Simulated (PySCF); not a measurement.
# 2-acetoxypropanal: runs on many settings

Aim: see how 2-acetoxypropanal (`CC(=O)O[C@H](C)C=O`) answers to the choice of functional, basis, grid and SCF options.

Computed with PySCF 2.14.0, with density-fitted response routines of our own, on a single molecule, in the gas phase or a continuum. Atoms count from 0, in the outputs and in this text.

1 further run of the same task is left out (it didn't finish).

**1. Starting geometry**

16 atoms, charge 0, multiplicity 1; geometry from: GFN2-xTB.

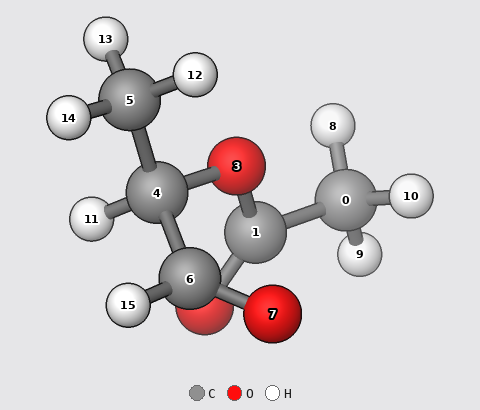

The starting geometry (carbon grey, oxygen red, hydrogen white), atoms numbered; sticks join atoms by distance.

**2. NMR shieldings: LDA/STO-3G**

Job settings and geometry (Å):

```
{"job": {"kind": "nmr", "xc": "LDA", "basis": "STO-3G", "pop": false, "scf": {"aux": "def2-qzvpp-jkfit", "guess": "vsap"}}, "charge": 0, "multiplicity": 1}
C      2.683158     0.005745     0.229638
C      1.355007    -0.511337    -0.244898
O      1.159581    -1.570541    -0.776954
O      0.384252     0.390684    -0.021187
C     -0.938466    -0.026195    -0.336415
C     -1.846338     1.199618    -0.339535
C     -1.424902    -1.042623     0.681748
O     -0.825606    -1.372421     1.659736
H      2.917160     0.935583    -0.283032
H      3.452488    -0.734033     0.033155
H      2.622880     0.208768     1.295828
H     -0.939489    -0.518613    -1.320937
H     -1.827786     1.670341     0.640022
H     -1.491742     1.914321    -1.076826
H     -2.864696     0.910173    -0.582003
H     -2.423100    -1.450527     0.430248
```

Method: GIAO LDA/STO-3G NMR shielding, non-relativistic, gas phase.

The run is started by

```
$ OMP_NUM_THREADS=1 python probes_run.py task.json out
```

This one command runs all jobs of the session in turn.

Log:

```text
final grid: 132640 points
cycle   1  E = -410.3462893476  dE =  9.840e-01  |g| = 2.304e+00  |ddm| = 4.743e+00
cycle   2  E = -393.3373567574  dE =  1.701e+01  |g| = 5.626e+00  |ddm| = 1.099e+01
cycle   3  E = -411.3620870234  dE = -1.802e+01  |g| = 1.322e+00  |ddm| = 1.021e+01
cycle   4  E = -411.9401445719  dE = -5.781e-01  |g| = 6.302e-01  |ddm| = 2.383e+00
cycle   5  E = -411.7759160230  dE =  1.642e-01  |g| = 9.332e-01  |ddm| = 1.844e+00
cycle   6  E = -412.0433518463  dE = -2.674e-01  |g| = 1.358e-01  |ddm| = 1.455e+00
cycle   7  E = -412.0480425885  dE = -4.691e-03  |g| = 5.593e-02  |ddm| = 2.409e-01
cycle   8  E = -412.0489036288  dE = -8.610e-04  |g| = 1.590e-02  |ddm| = 8.462e-02
cycle   9  E = -412.0489881783  dE = -8.455e-05  |g| = 3.643e-03  |ddm| = 2.542e-02
cycle  10  E = -412.0489908868  dE = -2.708e-06  |g| = 1.971e-03  |ddm| = 4.140e-03
cycle  11  E = -412.0489921274  dE = -1.241e-06  |g| = 4.338e-04  |ddm| = 3.121e-03
cycle  12  E = -412.0489921791  dE = -5.167e-08  |g| = 1.747e-04  |ddm| = 8.406e-04
cycle  13  E = -412.0489921889  dE = -9.832e-09  |g| = 4.274e-05  |ddm| = 2.750e-04
cycle  14  E = -412.0489921895  dE = -5.708e-10  |g| = 5.479e-06  |ddm| = 6.258e-05
converged SCF energy = -412.0489921895

GIAO shielding tensors (ppm)
atom      isotropic    diamagn.    paramagn.     s11        s22        s33       span
  0 C      213.297     246.588     -33.291    204.735    205.535    229.623     24.888
  1 C      124.385     259.682    -135.297     48.056    145.037    180.061    132.005
  2 O      -43.803     387.348    -431.150   -400.999   -131.812    401.404    802.403
  3 O      212.872     381.935    -169.063     48.941    286.290    303.385    254.444
  4 C      167.320     249.819     -82.499    145.183    160.120    196.658     51.476
  5 C      215.426     245.646     -30.220    207.554    210.279    228.446     20.891
  6 C       98.051     256.132    -158.081     15.271    111.514    167.367    152.096
  7 O     -252.532     384.323    -636.855   -977.467   -250.835    470.707   1448.174
  8 H       30.711      29.929       0.782     25.780     28.737     37.617     11.837
  9 H       30.758      28.748       2.010     26.085     28.297     37.893     11.808
 10 H       30.647      30.182       0.465     25.815     28.603     37.523     11.708
 11 H       28.072      32.805      -4.733     23.555     27.829     32.832      9.277
 12 H       31.371      30.658       0.713     26.034     29.027     39.051     13.017
 13 H       31.064      30.306       0.758     25.852     28.453     38.886     13.034
 14 H       31.116      29.650       1.467     26.065     28.336     38.948     12.883
 15 H       22.825      29.513      -6.688     17.475     23.877     27.122      9.647
```

Wall time 13 s (1 thread of Arm Neoverse V1, shared host).

Shifts follow as δ = σ(reference) − σ, with reference shieldings (ppm) from runs at the same level and on the same kind of geometry: 1H TMS 32.68, 13C TMS 234.6, 17O H2O 341.3. The references are single molecules in the gas phase, so shifts against H2O, NH3, PH3, H3PO4 or CFCl3 are not on the usual liquid scales and can be off by tens of ppm. Atoms listed in one row are averaged.

```
        atoms                                         environment  σ (ppm)  δ (ppm)
           C6                            aldehyde carbonyl carbon     98.1    136.5
           C1                               ester carbonyl carbon    124.4    110.2
           C4                 sp3 CH bonded to O, α to a carbonyl    167.3     67.2
           C0                       methyl carbon α to a carbonyl    213.3     21.3
           C5                                       methyl carbon    215.4     19.1
          H15             hydrogen on an aldehyde carbonyl carbon    22.82     9.86
          H11  hydrogen on an sp3 CH bonded to O, α to a carbonyl    28.07     4.61
  H8, H9, H10         hydrogen on a methyl carbon α to a carbonyl    30.71     1.98
H12, H13, H14                         hydrogen on a methyl carbon    31.18     1.50
           O7                                     aldehyde oxygen   -252.5    593.8
           O2                               ester carbonyl oxygen    -43.8    385.1
           O3                                 ester alkoxy oxygen    212.9    128.4
```

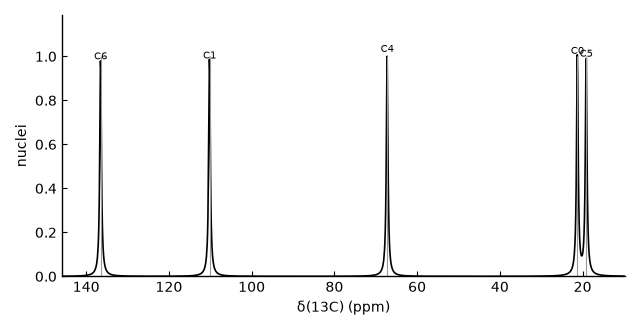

13C lines at the computed shifts, without couplings. Lines are broadened to a width of 0.47 ppm (Lorentzian).

Orbitals, density, ELF and potential are computed afterwards from the orbital file.

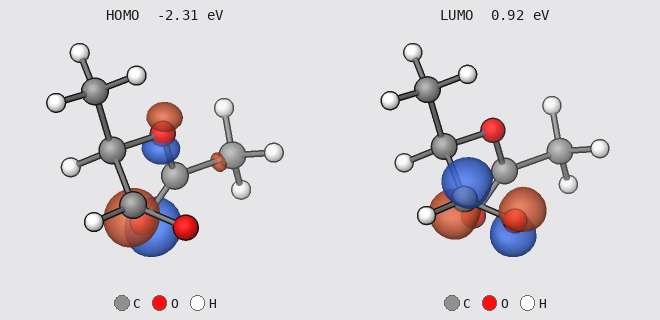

Frontier orbitals at LDA/STO-3G; each surface holds 70 % of the orbital's density, blue and red mark the sign.

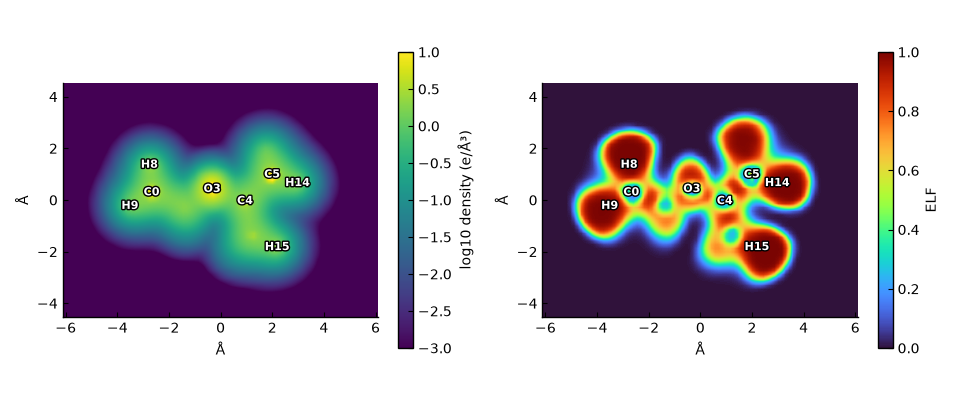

Density (left) and ELF (right) in a plane through or near 8 of the atoms.

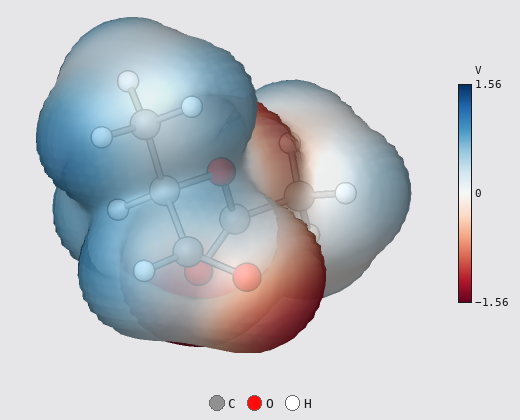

Electrostatic potential on the surface of density 0.002 e/bohr³; red is low, blue high. It runs from -1.56 V near O2 to 0.98 V near H14.

**3. Indirect couplings: PBE0/3-21G in water**

Same as in step 2 but for these lines:

```diff
@@ -1,2 +1,2 @@
-{"job": {"kind": "nmr", "xc": "LDA", "basis": "STO-3G", "pop": false, "scf": {"aux": "def2-qzvpp-jkfit", "guess": "vsap"}}, "charge": 0, "multiplicity": 1}
+{"job": {"kind": "j", "xc": "PBE0", "basis": "3-21G", "solvent": "water"}, "charge": 0, "multiplicity": 1}
 C      2.683158     0.005745     0.229638
```

With the program's defaults for keys left out, this is: PBE0/3-21G indirect spin-spin coupling, non-relativistic, IEF-PCM water.

Log:

```text
coarse grid: 13648 points
cycle   1  E = -417.9607861288  dE =  1.209e+00  |g| = 1.076e+00  |ddm| = 3.977e+00
cycle   2  E = -417.4716189064  dE =  4.892e-01  |g| = 1.943e+00  |ddm| = 2.617e+00
cycle   3  E = -418.1806572208  dE = -7.090e-01  |g| = 2.071e-01  |ddm| = 1.886e+00
cycle   4  E = -418.1881615181  dE = -7.504e-03  |g| = 7.515e-02  |ddm| = 2.243e-01
cycle   5  E = -418.1890251370  dE = -8.636e-04  |g| = 2.286e-02  |ddm| = 6.266e-02
cycle   6  E = -418.1891229985  dE = -9.786e-05  |g| = 7.349e-03  |ddm| = 2.248e-02
cycle   7  E = -418.1891322013  dE = -9.203e-06  |g| = 2.545e-03  |ddm| = 6.700e-03
final grid: 132640 points
cycle   8  E = -418.2332799558  dE = -1.200e-05  |g| = 1.137e-02  |ddm| = 2.071e-02
cycle   9  E = -418.2332314108  dE =  4.854e-05  |g| = 1.982e-02  |ddm| = 2.620e-02
cycle  10  E = -418.2333048389  dE = -7.343e-05  |g| = 1.532e-03  |ddm| = 1.706e-02
cycle  11  E = -418.2333052971  dE = -4.582e-07  |g| = 2.041e-04  |ddm| = 1.252e-03
cycle  12  E = -418.2333053035  dE = -6.398e-09  |g| = 7.813e-05  |ddm| = 2.287e-04
cycle  13  E = -418.2333053047  dE = -1.175e-09  |g| = 1.957e-05  |ddm| = 8.136e-05
cycle  14  E = -418.2333053047  dE = -8.140e-11  |g| = 5.206e-06  |ddm| = 2.169e-05
converged SCF energy = -418.2333053047

Indirect spin-spin couplings (Hz)
  i      j    bonds     total        FC       PSO       DSO        SD
  0 C    1 C    1     45.365    46.097    -1.041     0.309         -
  0 C    2 O    2     -0.502    -1.542     1.009     0.030         -
  0 C    3 O    2    -13.494   -13.773     0.298    -0.019         -
  0 C    4 C    3      1.251     1.326     0.005    -0.080         -
  0 C    5 C    4     -0.176    -0.149     0.025    -0.053         -
  0 C    6 C    4     -0.203    -0.162     0.011    -0.053         -
  0 C    8 H    1    102.086   100.119     1.165     0.802         -
  0 C    9 H    1    105.280   103.368     1.129     0.783         -
  0 C   10 H    1    101.898    99.920     1.164     0.813         -
  0 C   11 H    4     -0.509    -0.309     0.102    -0.302         -
  0 C   14 H    5      0.320     0.477     0.114    -0.271         -
  0 C   15 H    5     -0.172     0.018     0.123    -0.313         -
  1 C    2 O    1     22.614    12.470    10.315    -0.171         -
  1 C    3 O    1     28.757    24.032     4.945    -0.220         -
  1 C    4 C    2     -1.609    -1.371    -0.268     0.031         -
  1 C    5 C    3      2.454     2.499     0.026    -0.071         -
  1 C    6 C    3      0.198     0.197    -0.025     0.027         -
  1 C    8 H    2     -5.993    -6.091    -0.052     0.150         -
  1 C    9 H    2     -4.160    -3.985    -0.288     0.113         -
  1 C   10 H    2     -6.220    -6.333    -0.061     0.174         -
  1 C   11 H    3      1.571     1.824    -0.418     0.165         -
  1 C   12 H    4     -0.494    -0.300     0.062    -0.256         -
  1 C   13 H    4     -0.350    -0.204     0.030    -0.176         -
  1 C   14 H    4      0.511     0.747     0.094    -0.331         -
  1 C   15 H    4     -0.218     0.031     0.057    -0.306         -
  2 O    4 C    3     -0.858    -1.173     0.341    -0.026         -
  2 O    8 H    3     -1.212    -1.602     0.160     0.230         -
  2 O    9 H    3     -0.066    -0.551     0.492    -0.006         -
  2 O   10 H    3     -1.242    -1.629     0.158     0.229         -
  3 O    4 C    1     17.913    18.359    -0.248    -0.197         -
  3 O    5 C    2     -6.467    -6.438    -0.001    -0.027         -
  3 O    6 C    2     -0.916    -1.095     0.214    -0.035         -
  3 O    8 H    3      0.357     0.340     0.093    -0.076         -
  3 O    9 H    3     -5.930    -6.151    -0.011     0.232         -
  3 O   10 H    3      0.369     0.344     0.104    -0.078         -
  3 O   11 H    2     -1.537    -1.194    -0.307    -0.036         -
  3 O   12 H    3     -0.767    -0.550    -0.116    -0.101         -
  3 O   13 H    3     -1.019    -0.842    -0.082    -0.094         -
  3 O   14 H    3     -8.009    -8.113    -0.098     0.202         -
  3 O   15 H    3     -0.853    -1.083     0.015     0.214         -
  4 C    5 C    1     33.004    33.065    -0.322     0.261         -
  4 C    6 C    1     29.829    30.967    -1.472     0.333         -
  4 C    7 O    2      0.476    -1.459     1.925     0.010         -
  4 C    8 H    4     -0.272    -0.087     0.070    -0.255         -
  4 C    9 H    4      1.219     1.465     0.100    -0.346         -
  4 C   10 H    4     -0.304    -0.119     0.055    -0.241         -
  4 C   11 H    1    117.672   116.043     0.228     1.401         -
  4 C   12 H    2     -5.117    -5.149    -0.021     0.053         -
  4 C   13 H    2     -5.013    -5.066     0.014     0.039         -
  4 C   14 H    2     -0.091    -0.223     0.094     0.037         -
  4 C   15 H    2     23.336    23.447    -0.170     0.060         -
  5 C    6 C    2     -1.030    -0.996    -0.089     0.055         -
  5 C    7 O    3     -0.822    -0.828    -0.025     0.031         -
  5 C   11 H    2     -4.655    -4.692     0.099    -0.063         -
  5 C   12 H    1    102.151   100.292     1.041     0.818         -
  5 C   13 H    1    104.239   102.438     1.011     0.790         -
  5 C   14 H    1    101.526    99.686     1.062     0.777         -
  5 C   15 H    3      0.220     0.150     0.041     0.029         -
  6 C    7 O    1     24.148     8.409    15.859    -0.121         -
  6 C    9 H    5     -0.236    -0.065     0.071    -0.242         -
  6 C   11 H    2     -2.555    -2.590    -0.171     0.206         -
  6 C   12 H    3      1.791     1.611    -0.009     0.189         -
  6 C   13 H    3      6.507     6.664     0.179    -0.336         -
  6 C   14 H    3      1.204     1.151    -0.145     0.198         -
  6 C   15 H    1    125.746   125.331    -0.782     1.198         -
  7 O   11 H    3     -1.295    -1.967     0.457     0.215         -
  7 O   13 H    4     -0.323    -0.459    -0.071     0.207         -
  7 O   14 H    4      0.394     0.055     0.190     0.148         -
  7 O   15 H    2      0.330    -3.137     3.148     0.319         -
  8 H    9 H    2    -14.139   -12.780     1.123    -2.482         -
  8 H   10 H    2    -17.381   -16.291     1.153    -2.243         -
  8 H   11 H    5     -0.368     0.189     0.254    -0.811         -
  8 H   12 H    6     -0.251    -0.014     0.088    -0.325         -
  8 H   14 H    6     -0.573    -0.043     0.335    -0.865         -
  8 H   15 H    6     -0.568     0.172     0.454    -1.194         -
  9 H   10 H    2    -14.058   -12.717     1.109    -2.449         -
  9 H   11 H    5     -0.832    -0.115     0.400    -1.117         -
  9 H   12 H    6     -0.582    -0.000     0.352    -0.934         -
  9 H   13 H    6     -0.514     0.019     0.317    -0.849         -
  9 H   14 H    6     -0.485     0.150     0.421    -1.057         -
  9 H   15 H    6     -0.624     0.072     0.406    -1.102         -
 10 H   11 H    5     -0.699     0.193     0.505    -1.396         -
 10 H   13 H    6     -0.400    -0.016     0.188    -0.572         -
 10 H   14 H    6     -0.608    -0.037     0.356    -0.927         -
 10 H   15 H    6     -0.654     0.041     0.348    -1.043         -
 11 H   12 H    3      9.000    10.497     1.038    -2.535         -
 11 H   13 H    3      4.770     4.811     0.026    -0.067         -
 11 H   14 H    3      1.754     1.759     0.062    -0.067         -
 11 H   15 H    3      0.074    -0.167    -0.023     0.264         -
 12 H   13 H    2    -13.919   -12.687     1.004    -2.236         -
 12 H   14 H    2    -14.279   -12.970     1.026    -2.335         -
 12 H   15 H    4     -0.272     0.010     0.217    -0.499         -
 13 H   14 H    2    -14.886   -13.546     1.068    -2.407         -
 13 H   15 H    4     -1.057    -0.300     0.646    -1.402         -
 14 H   15 H    4      0.804     0.024    -0.522     1.302         -
```

Wall time 14 s (1 thread of Arm Neoverse V1, shared host); peak memory 0.64 GiB.

The basis is not made for couplings: without tight functions at the nuclei these values are rough.

Couplings of 1 Hz or more, nine at most for each number of bonds, with means over like pairs (isotopes 13C, 1H, 17O):

```
   pair  bonds  J (Hz)  Fermi contact (Hz)  dihedral (°)
 C6–H15      1   125.7               125.3             –
 C4–H11      1   117.7               116.0             –
  C0–H8      1   103.1               101.1             –
 C5–H12      1   102.6               100.8             –
  C0–C1      1    45.4                46.1             –
  C4–C5      1    33.0                33.1             –
  C4–C6      1    29.8                31.0             –
  C1–O3      1    28.8                24.0             –
  C6–O7      1    24.1                 8.4             –
 C4–H15      2    23.3                23.4             –
  H8–H9      2   -15.2               -13.9             –
H12–H13      2   -14.4               -13.1             –
  C0–O3      2   -13.5               -13.8             –
  O3–C5      2    -6.5                -6.4             –
  C1–H8      2    -5.5                -5.5             –
 C5–H11      2    -4.7                -4.7             –
 C4–H12      2    -3.4                -3.5             –
 C6–H11      2    -2.6                -2.6             –
H11–H12      3     5.2                 5.7             –
 O3–H12      3    -3.3                -3.2             –
 C6–H12      3     3.2                 3.1             –
  C1–C5      3     2.5                 2.5          -167
  O3–H8      3    -1.7                -1.8             –
 C1–H11      3     1.6                 1.8           -46
 O7–H11      3    -1.3                -2.0           124
  C0–C4      3     1.3                 1.3          -175
```

The spin-dipole term was not solved, so all couplings lack that part.

The response was solved for the nuclei of C, H alone, so couplings that need other nuclei can be missing.

Quadrupole couplings from the field gradients of the same density:

```
atom  isotope  eQq/h (MHz)     η
  O7      17O         10.9  0.53
  O3      17O       -9.348  0.44
  O2      17O        8.660  0.11
```

Joined with the shifts from before (LDA/STO-3G, unscaled), the couplings predict the line list below for 300 MHz.

1H NMR δ 9.86 (s, 1H), 4.61 (q, J = 5.2 Hz, 1H), 1.98 (s, 3H), 1.50 (d, J = 5.2 Hz, 3H).

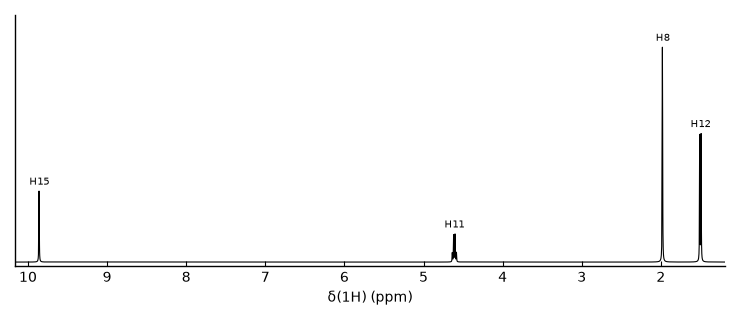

Simulated proton spectrum at 300 MHz, by exact diagonalisation of each spin system; lines 1.2 Hz wide, exchangeable protons uncoupled.

[end of part 1 of 2]
